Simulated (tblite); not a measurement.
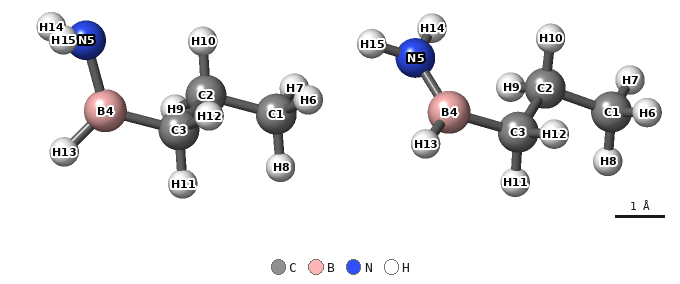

Two geometries of C₃H₁₀BN, drawn at one scale. One is the start of a relaxation, the other its converged end. The picture is a ball-and-stick view, seen from a free direction.

Theory: GFN2-xTB geometry optimisation, gas phase in tblite 0.8.0. 

Question: Which one is relaxed?

Answer: The right one is the relaxed one. H13 moves most after the best rigid fit: 1.32 Å. By element the largest moves are H 1.32 Å, N 0.57 Å, B 0.37 Å, C 0.22 Å. Near-neighbour distances that change, for instance: B4–N5 1.518 → 1.380 Å, N5–H14 1.035 → 1.006 Å, C1–H7 1.116 → 1.089 Å, C1–H6 1.113 → 1.088 Å. Bond angles that change, for instance: B4–N5–H15 107.0° → 123.9°, B4–N5–H14 107.8° → 123.5°, H14–N5–H15 107.1° → 112.6°. Groups turn about C3–B4 by about 60°. Over 210 geometry steps the energy falls by 1.237 eV. Cost: 1.6 s on 1 thread of AMD EPYC, on a shared host.
